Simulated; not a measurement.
# Where in k electrons pass: Cu(110) / three layers of Rh(110) / Cu(110)

Electrons pass Cu(110) / three layers of Rh(110) / Cu(110) along the stacking direction (PBE). Each point is one wave vector in the plane, which is kept on the way through; one spin is counted, at 0.01 eV from the Fermi level. The mesh has 28 × 20 points. All parts share one lattice in the plane, so those that would have another are stretched or squeezed there. The atoms stand where they were built, without relaxation.

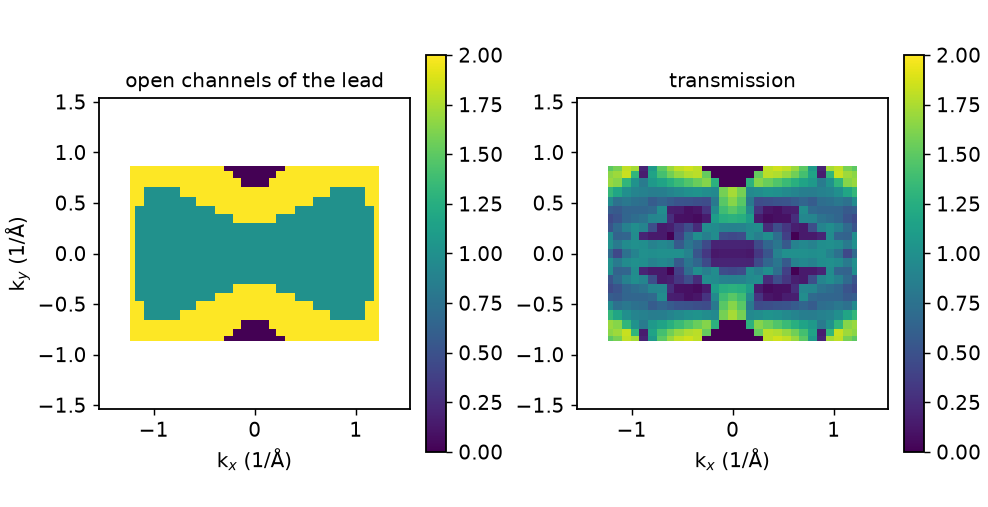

Averaged over the zone the lead offers 1.37 channels a cell and 0.81 passes, 59 %. Over 4 % of the zone the lead has no channel at this energy, so nothing can pass there.

Values given without a source come from calculations.

The run (SCF and transmission, PBE, Cu4Rh, 15 atoms, k-mesh 15×11×2, cutoff 420 eV) took 6.2 min on 4 threads of AMD EPYC 9R45 (Zen 5), shared host.
